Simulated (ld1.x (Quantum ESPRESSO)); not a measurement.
**An ultrasoft potential for Ru, from input to tests**

Aim: build the potential from the settings below, then test how well it stands in for the atom: other configurations, scattering, ghost states and the plane-wave cutoff that it needs.

Program: ld1.x (Quantum ESPRESSO) 7.5. Reference atom: PBE, scalar-relativistic, spherical and spin-unpolarised. All values are calculated.

## (1) Starting point

The settings as typed:

```
element                 : ruthenium (Ru, Z = 44)
type                    : ultrasoft
frozen core             : [Ar] 3d10 4s2
valence charge          : 14
reference configuration : 4p6 4d6 5s0 5p0 (charge +2)
partial waves           : 5s (bound, empty): rcut 2.10, rcutus 2.80 bohr; 5s channel at -0.35 Ry: rcut 2.10, rcutus 2.80 bohr; 4p (bound): rcut 1.65, rcutus 2.00 bohr; 5p (bound, empty): rcut 1.65, rcutus 2.00 bohr; 4d (bound): rcut 1.40, rcutus 1.60 bohr; 4d channel at -1.1 Ry: rcut 1.40, rcutus 1.60 bohr
local potential         : all-electron potential smoothed inside 1.55 bohr (lloc = -1)
core correction         : a·sin(br)/r model core, default radius (core density twice the valence density)
augmentation charge     : PSQ, inside the norm-conserving radii
```

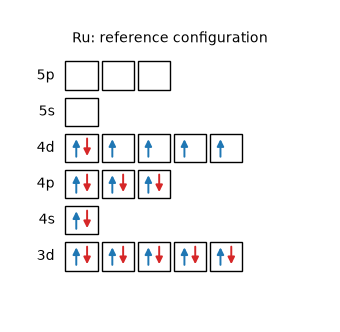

The outer shells as boxes. The arrows follow Hund's rule for the drawing; the calculation itself is spin-unpolarised.

## (2) Generating the potential

Ru.in

```
 &input
   title='Ru', zed=44., rel=1, dft='PBE', iswitch=3,
   config='[Kr] 4d6 5s0 5p0',
   nld=3, rlderiv=3.05, eminld=-7.0, emaxld=5.0, deld=0.02
 /
 &inputp
   pseudotype=3, tm=.true., lloc=-1, rcloc=1.55,
   nlcc=.true.,
   which_augfun='PSQ', rmatch_augfun_nc=.true.,
   file_pseudopw='Ru.UPF', file_wfcaegen='ae.wfc', file_wfcncgen='nc.wfc', file_beta='beta', file_chi='chi', file_wfcusgen='us.wfc'
 /
6
5S  1  0   0.00   0.00  2.10  2.80  0.0
5S  1  0   0.00  -0.35  2.10  2.80  0.0
4P  2  1   6.00   0.00  1.65  2.00  0.0
5P  3  1   0.00   0.00  1.65  2.00  0.0
4D  3  2   6.00   0.00  1.40  1.60  0.0
4D  3  2   0.00  -1.10  1.40  1.60  0.0
 &test
   configts(1)='4p6 4d6 5s0 5p0'
 /
```

On the command line:

```
$ ld1.x < Ru.in > Ru.out
```

What the program wrote to Ru.out (without the banner and most projector matrices):

```text
     Program LD1 v.7.5
     --------------------------- All-electron run ----------------------------

     Ru
     scalar relativistic calculation

     atomic number is 44.00
     dft =PBE   lsd =0 sic =0 latt =0  beta=0.20 tr2=1.0E-14
     Exchange-correlation= PBE
                           (   1   4   3   4   0   0   0)
     mesh =1233 r(mesh) = 101.06970 a.u. xmin = -7.00 dx = 0.01250
     1 Ry =  13.60569312 eV, c = 137.03599908

     n l     nl                  e(Ry)          e(Ha)          e(eV)
     1 0     1S 1( 2.00)     -1613.8815      -806.9407    -21957.9758
     2 0     2S 1( 2.00)      -233.3241      -116.6621     -3174.5364
     2 1     2P 1( 6.00)      -209.1201      -104.5600     -2845.2237
     3 0     3S 1( 2.00)       -42.3197       -21.1599      -575.7894
     3 1     3P 1( 6.00)       -34.3656       -17.1828      -467.5675
     4 0     4S 1( 2.00)        -7.0931        -3.5465       -96.5060
     4 1     4P 1( 6.00)        -4.8813        -2.4407       -66.4135
     3 2     3D 1(10.00)       -21.5692       -10.7846      -293.4640
     4 2     4D 1( 6.00)        -1.7740        -0.8870       -24.1366
     5 0     5S 1( 0.00)        -1.4013        -0.7006       -19.0654
     5 1     5P 1( 0.00)        -0.9892        -0.4946       -13.4592

     final scf error:  9.8E-15 reached in  20 iterations

     Etot =   -9059.637961 Ry,   -4529.818980 Ha, -123262.653900 eV

     Ekin =    9368.716346 Ry,    4684.358173 Ha,  127467.879557 eV
     Encl =  -21793.264226 Ry,  -10896.632113 Ha, -296512.465211 eV
     Eh   =    3630.544607 Ry,    1815.272304 Ha,   49396.075793 eV
     Exc  =    -265.634687 Ry,    -132.817344 Ha,   -3614.144040 eV

     normalization and overlap integrals

     s(1S/1S) =  1.000000  <r> =   0.0334  <r2> =    0.0015  r(max) =   0.0216
     s(2S/2S) =  1.000000  <r> =   0.1457  <r2> =    0.0250  r(max) =   0.1229
     s(2P/2P) =  1.000000  <r> =   0.1270  <r2> =    0.0197  r(max) =   0.0981
     s(3S/3S) =  1.000000  <r> =   0.4027  <r2> =    0.1856  r(max) =   0.3600
     s(3P/3P) =  1.000000  <r> =   0.4030  <r2> =    0.1888  r(max) =   0.3555
     s(4S/4S) =  1.000000  <r> =   1.0160  <r2> =    1.1692  r(max) =   0.9193
     s(4P/4P) =  1.000000  <r> =   1.1204  <r2> =    1.4370  r(max) =   0.9785
     s(3D/3D) =  1.000000  <r> =   0.3841  <r2> =    0.1767  r(max) =   0.3022
     s(4D/4D) =  1.000000  <r> =   1.5254  <r2> =    2.7819  r(max) =   1.1952
     s(5S/5S) =  1.000000  <r> =   2.7499  <r2> =    8.5004  r(max) =   2.4371
     s(5P/5P) =  1.000000  <r> =   3.3091  <r2> =   12.3249  r(max) =   2.9032

     ------------------------ End of All-electron run ------------------------

     --------------------- Generating US pseudopotential ---------------------

      Generating local potential from pseudized AE potential:
      Matching radius rcloc =   1.5500

      Local pseudo, rcloc= 1.554 Estimated cut-off energy=     9.93 Ry

      Computing core charge for nlcc:

       r > 0.70 : true rho core
       r < 0.70 : rho core = a sin(br)/r    a=  25.25  b=   3.75

      Integrated core pseudo-charge :   7.54
      Wfc-us  5S rcutus= 2.832  Estimated cut-off energy=     5.91 Ry
      Wfc-us  5S rcutus= 2.832  Estimated cut-off energy=     8.39 Ry
      Wfc-us  4P rcutus= 1.995  Estimated cut-off energy=    21.89 Ry
      Wfc-us  5P rcutus= 1.995  Estimated cut-off energy=    41.28 Ry
      Wfc-us  4D rcutus= 1.593  Estimated cut-off energy=    45.11 Ry
      Wfc-us  4D rcutus= 1.593  Estimated cut-off energy=    47.41 Ry

     Q pseudized with Bessel functions
     Expected ecutrho=     207.3878 due to l1=  2   l2=  2

     ------------------- End of pseudopotential generation -------------------

     [... the all-electron block is printed once more ...]


     Computing logarithmic derivative in   3.03308
     Computing logarithmic derivative in   3.03308
     Computing the partial wave expansion
     R is outside the sphere for l=    0 j= 0.00
     R is outside the sphere for l=    0 j= 0.00
     R is outside the sphere for l=    1 j= 0.00
     R is outside the sphere for l=    1 j= 0.00
     R is outside the sphere for l=    2 j= 0.00
     R is outside the sphere for l=    2 j= 0.00

     ---------------------- Testing the pseudopotential ----------------------

     Ru
     scalar relativistic calculation

     atomic number is 44.00   valence charge is 14.00
     dft =PBE   lsd =0 sic =0 latt =0  beta=0.20 tr2=1.0E-14
     mesh =1233 r(mesh) = 101.06970 xmin = -7.00 dx = 0.01250

     n l     nl             e AE (Ry)        e PS (Ry)    De AE-PS (Ry)
     2 1     4P   1( 6.00)       -4.88131       -4.88130       -0.00000
     3 2     4D   1( 6.00)       -1.77401       -1.77401        0.00000
     1 0     5S   1( 0.00)       -1.40128       -1.40128        0.00000
     3 1     5P   1( 0.00)       -0.98924       -0.98923       -0.00000

     eps = 2.9E-16  iter =  4

     Etot =   -9059.637961 Ry,   -4529.818980 Ha, -123262.653900 eV
     Etotps =  -152.134754 Ry,     -76.067377 Ha,   -2069.898777 eV

     Ekin =      44.858043 Ry,      22.429022 Ha,     610.324771 eV
     Encl =    -279.040206 Ry,    -139.520103 Ha,   -3796.535415 eV
     Ehrt =      99.438692 Ry,      49.719346 Ha,    1352.932332 eV
     Ecxc =     -34.779688 Ry,     -17.389844 Ha,    -473.201761 eV
     (Ecc =     -15.914645 Ry,      -7.957323 Ha,    -216.529778 eV)
     Epseu=      17.388405 Ry,       8.694202 Ha,     236.581297 eV

     ---------------------- End of pseudopotential test ----------------------
```

Wall time 1.9 s (1 thread of Neoverse-V1, shared host). (Generation and the later configuration tests together.)

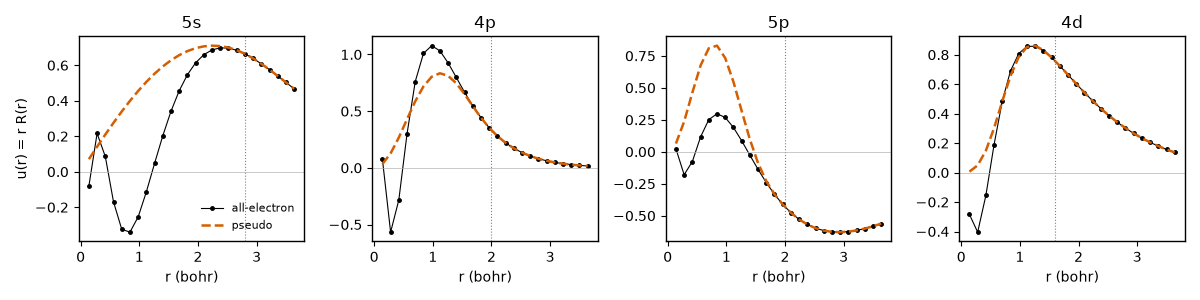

All-electron and pseudo partial waves (5s, 4p, 5p, 4d), with the matching radii dotted. The curves join 26 sampled radii, too few to resolve the innermost nodes.

## (3) Testing the new file in other configurations

Ru.test.in

```
 &input
   title='Ru', zed=44., rel=1, dft='PBE', iswitch=2,
   config='[Kr] 4d6 5s0 5p0'
 /
 &test
   file_pseudo='Ru.UPF', nconf=8,
   configts(1)='4p6 4d6 5s0 5p0',
   configts(2)='4p6 4d7 5s1 5p0',
   configts(3)='4p6 4d7 5s0 5p0',
   configts(4)='4p6 4d5 5s0 5p0',
   configts(5)='4p6 4d8 5s0 5p0',
   configts(6)='4p6 4d7 5s0 5p1',
   configts(7)='4p6 4d7.5 5s0.5 5p0',
   configts(8)='4p6 4d6 5s1 5p1'
 /
```

On the command line:

```
$ ld1.x < Ru.test.in > Ru.test.out
```

Ru.test.out, the pseudopotential blocks:

```text
     ---------------------- Testing the pseudopotential ----------------------

     Ru
     scalar relativistic calculation

     atomic number is 44.00   valence charge is 14.00
     dft =PBE   lsd =0 sic =0 latt =0  beta=0.20 tr2=1.0E-14
     mesh =1233 r(mesh) = 101.06970 xmin = -7.00 dx = 0.01250

     n l     nl             e AE (Ry)        e PS (Ry)    De AE-PS (Ry)
     2 1     4P   1( 6.00)       -4.88131       -4.88130       -0.00000
     3 2     4D   1( 6.00)       -1.77401       -1.77401        0.00000
     1 0     5S   1( 0.00)       -1.40128       -1.40128        0.00000
     3 1     5P   1( 0.00)       -0.98924       -0.98923       -0.00000

     eps = 2.9E-16  iter =  4

     Etot =   -9059.637961 Ry,   -4529.818980 Ha, -123262.653900 eV
     Etotps =  -152.134754 Ry,     -76.067377 Ha,   -2069.898777 eV

     Ekin =      44.858043 Ry,      22.429022 Ha,     610.324771 eV
     Encl =    -279.040206 Ry,    -139.520103 Ha,   -3796.535415 eV
     Ehrt =      99.438692 Ry,      49.719346 Ha,    1352.932332 eV
     Ecxc =     -34.779688 Ry,     -17.389844 Ha,    -473.201761 eV
     (Ecc =     -15.914645 Ry,      -7.957323 Ha,    -216.529778 eV)
     Epseu=      17.388405 Ry,       8.694202 Ha,     236.581297 eV

     ---------------------- End of pseudopotential test ----------------------

     ---------------------- Testing the pseudopotential ----------------------

     Ru
     [...]
     n l     nl             e AE (Ry)        e PS (Ry)    De AE-PS (Ry)
     2 1     4P   1( 6.00)       -3.41149       -3.41507        0.00358
     3 2     4D   1( 7.00)       -0.38235       -0.38295        0.00060
     1 0     5S   1( 1.00)       -0.31159       -0.31115       -0.00044
     3 1     5P   1( 0.00)       -0.06706       -0.06703       -0.00003

     eps = 4.7E-15  iter = 13

     Etot =   -9061.510603 Ry,   -4530.755302 Ha, -123288.132501 eV
     Etotps =  -154.007858 Ry,     -77.003929 Ha,   -2095.383651 eV
     dEtot_ae =      -1.872643 Ry
     dEtot_ps =      -1.873104 Ry,   Delta E=       0.000461 Ry

     [...]
     ---------------------- End of pseudopotential test ----------------------

     ---------------------- Testing the pseudopotential ----------------------

     Ru
     [...]
     n l     nl             e AE (Ry)        e PS (Ry)    De AE-PS (Ry)
     2 1     4P   1( 6.00)       -3.95809       -3.96363        0.00554  !
     3 2     4D   1( 7.00)       -0.92189       -0.92286        0.00097
     1 0     5S   1( 0.00)       -0.77142       -0.77089       -0.00053
     3 1     5P   1( 0.00)       -0.44984       -0.44875       -0.00109

     eps = 5.7E-15  iter = 12

     Etot =   -9060.974636 Ry,   -4530.487318 Ha, -123280.840289 eV
     Etotps =  -153.472294 Ry,     -76.736147 Ha,   -2088.096934 eV
     dEtot_ae =      -1.336675 Ry
     dEtot_ps =      -1.337540 Ry,   Delta E=       0.000865 Ry

     [...]
     ---------------------- End of pseudopotential test ----------------------

     ---------------------- Testing the pseudopotential ----------------------

     Ru
     [...]
     n l     nl             e AE (Ry)        e PS (Ry)    De AE-PS (Ry)
     2 1     4P   1( 6.00)       -5.93311       -5.92016       -0.01295  !
     3 2     4D   1( 5.00)       -2.74533       -2.73860       -0.00673  !
     1 0     5S   1( 0.00)       -2.11289       -2.11285       -0.00004
     3 1     5P   1( 0.00)       -1.61922       -1.62085        0.00163

     eps = 1.4E-15  iter = 17

     Etot =   -9057.387242 Ry,   -4528.693621 Ha, -123232.031306 eV
     Etotps =  -149.886646 Ry,     -74.943323 Ha,   -2039.311714 eV
     dEtot_ae =       2.250719 Ry
     dEtot_ps =       2.248108 Ry,   Delta E=       0.002612 Ry

     [...]
     ---------------------- End of pseudopotential test ----------------------

     ---------------------- Testing the pseudopotential ----------------------

     Ru
     [...]
     n l     nl             e AE (Ry)        e PS (Ry)    De AE-PS (Ry)
     2 1     4P   1( 6.00)       -3.21552       -3.22158        0.00606  !
     3 2     4D   1( 8.00)       -0.23162       -0.23150       -0.00012
     1 0     5S   1( 0.00)       -0.24960       -0.24876       -0.00084
     3 1     5P   1( 0.00)       -0.03818       -0.03757       -0.00061

     eps = 5.2E-15  iter = 15

     Etot =   -9061.535057 Ry,   -4530.767529 Ha, -123288.465213 eV
     Etotps =  -154.033138 Ry,     -77.016569 Ha,   -2095.727605 eV
     dEtot_ae =      -1.897097 Ry
     dEtot_ps =      -1.898384 Ry,   Delta E=       0.001287 Ry

     [...]
     ---------------------- End of pseudopotential test ----------------------

     ---------------------- Testing the pseudopotential ----------------------

     Ru
     [...]
     n l     nl             e AE (Ry)        e PS (Ry)    De AE-PS (Ry)
     2 1     4P   1( 6.00)       -3.53158       -3.53885        0.00727  !
     3 2     4D   1( 7.00)       -0.49723       -0.49928        0.00205
     1 0     5S   1( 0.00)       -0.39102       -0.39210        0.00107
     3 1     5P   1( 1.00)       -0.12647       -0.12602       -0.00045

     eps = 7.1E-15  iter = 21

     Etot =   -9061.256214 Ry,   -4530.628107 Ha, -123284.671360 eV
     Etotps =  -153.752983 Ry,     -76.876491 Ha,   -2091.915903 eV
     dEtot_ae =      -1.618253 Ry
     dEtot_ps =      -1.618229 Ry,   Delta E=      -0.000025 Ry

     [...]
     ---------------------- End of pseudopotential test ----------------------

     ---------------------- Testing the pseudopotential ----------------------

     Ru
     [...]
     n l     nl             e AE (Ry)        e PS (Ry)    De AE-PS (Ry)
     2 1     4P   1( 6.00)       -3.30795       -3.31307        0.00512  !
     3 2     4D   1( 7.50)       -0.30249       -0.30282        0.00033
     1 0     5S   1( 0.50)       -0.27921       -0.27856       -0.00065
     3 1     5P   1( 0.00)       -0.05202       -0.05164       -0.00038

     eps = 4.1E-15  iter = 14

     Etot =   -9061.533934 Ry,   -4530.766967 Ha, -123288.449923 eV
     Etotps =  -154.031642 Ry,     -77.015821 Ha,   -2095.707256 eV
     dEtot_ae =      -1.895973 Ry
     dEtot_ps =      -1.896888 Ry,   Delta E=       0.000916 Ry

     [...]
     ---------------------- End of pseudopotential test ----------------------

     ---------------------- Testing the pseudopotential ----------------------

     Ru
     [...]
     n l     nl             e AE (Ry)        e PS (Ry)    De AE-PS (Ry)
     2 1     4P   1( 6.00)       -3.76083       -3.76251        0.00167
     3 2     4D   1( 6.00)       -0.67286       -0.67332        0.00045
     1 0     5S   1( 1.00)       -0.45387       -0.45512        0.00125
     3 1     5P   1( 1.00)       -0.15422       -0.15361       -0.00060

     eps = 8.0E-15  iter = 16

     Etot =   -9061.095102 Ry,   -4530.547551 Ha, -123282.479317 eV
     Etotps =  -153.591698 Ry,     -76.795849 Ha,   -2089.721513 eV
     dEtot_ae =      -1.457141 Ry
     dEtot_ps =      -1.456944 Ry,   Delta E=      -0.000197 Ry

     [...]
     ---------------------- End of pseudopotential test ----------------------
```

Excitation and ionisation energies from 4p6 4d6 5s0 5p0, with the error of the potential.

| valence configuration | charge | ΔE all-electron (eV) | error AE − PS (meV) |
| --- | --- | --- | --- |
| 4p6 4d7 5s1 5p0 | 0 | -25.479 | +6.3 |
| 4p6 4d7 5s0 5p0 | +1 | -18.186 | +12 |
| 4p6 4d5 5s0 5p0 | +3 | 30.623 | +36 |
| 4p6 4d8 5s0 5p0 | 0 | -25.811 | +18 |
| 4p6 4d7 5s0 5p1 | 0 | -22.017 | -0.3 |
| 4p6 4d7.5 5s0.5 5p0 | 0 | -25.796 | +12 |
| 4p6 4d6 5s1 5p1 | 0 | -19.825 | -2.7 |

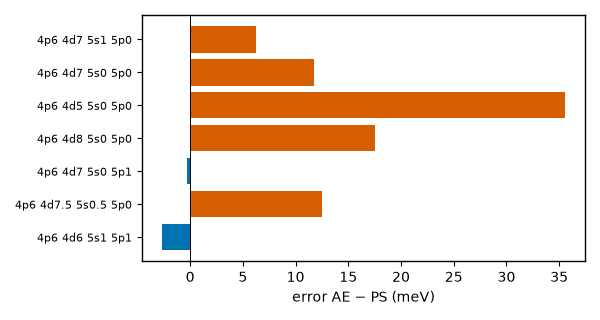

Error of the potential in each test configuration.

## (4) Scattering by logarithmic derivatives

Taken from the files of the generation run. The phase is arctan(r·u′/u) with u = r·R, unwrapped, with energies in Ry. A pole is an energy at which the radial function vanishes at the test radius. The pseudo phase is shifted by a multiple of π to meet the all-electron one at the reference energy. Levels narrower than the energy grid can be missing from the poles. Left out: p, where the overlap operator is not positive , so their phases aren't trusted. The last column is the largest difference on the grid between −1 and +1 Ry.

| channel | radius (bohr) | reference (Ry) | poles AE | poles PS | window around the reference with phases within 0.05 rad (Ry) | largest difference near zero (rad) |
| --- | --- | --- | --- | --- | --- | --- |
| s | 3.03 | -1.40 | -0.23 | -0.23, 4.73 | below 2.1 | 0.001 |
| d | 3.03 | -1.77 | -1.64, 2.62 | -1.64, 2.62 | the whole range | 0.001 |

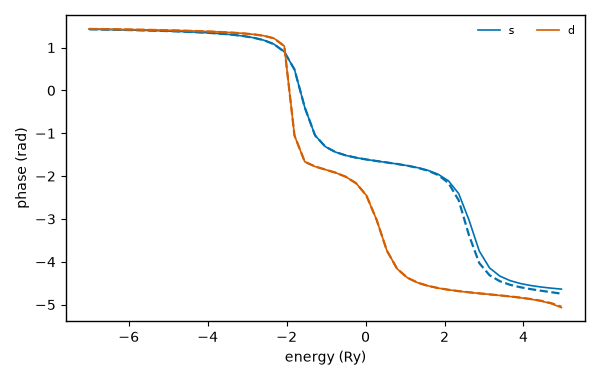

Phases by channel: all-electron solid, pseudo dashed.

## (5) Cutoff and ghost test in a Bessel basis

A separate test, outside the generator: the pseudo-atom's Hamiltonian at the reference potential is diagonalised in spherical Bessel functions j_l(qr) that vanish at 20 bohr, with q² up to the cutoff.

No cutoffs are read. The overlap operator is not positive in p (lowest eigenvalue -0.360), so the test is not defined there. Ghost test: ghost state, bound below the all-electron valence or empty levels of the same l: s at -196.6 eV (p not tested).

## (6) Summary of results

| quantity | value |
| --- | --- |
| cutoffs | not determined |
| bound ghosts | s at -196.65 eV |
| largest test error (AE − PS) | +36 meV, for 4p6 4d5 5s0 5p0 |
| largest phase difference near zero energy, channels read | 0.001 rad |
| lowest eigenvalue of the overlap (Bessel basis) | -0.360 (p) |
| density cutoff estimated by the generator | 207 Ry |

A bound ghost (s) makes it unfit for use: electrons can fall into a state that the atom doesn't have. The overlap operator is not positive definite in p, so a plane-wave run would break down once the basis is large enough. By total energies transferability is fair: the largest error is 36 meV on 30.6 eV, for 4p6 4d5 5s0 5p0. No cutoffs are read. Near zero energy the phases of the channels with partial waves that could be evaluated agree within 0.001 rad. All of this concerns the isolated atom, not yet a solid.
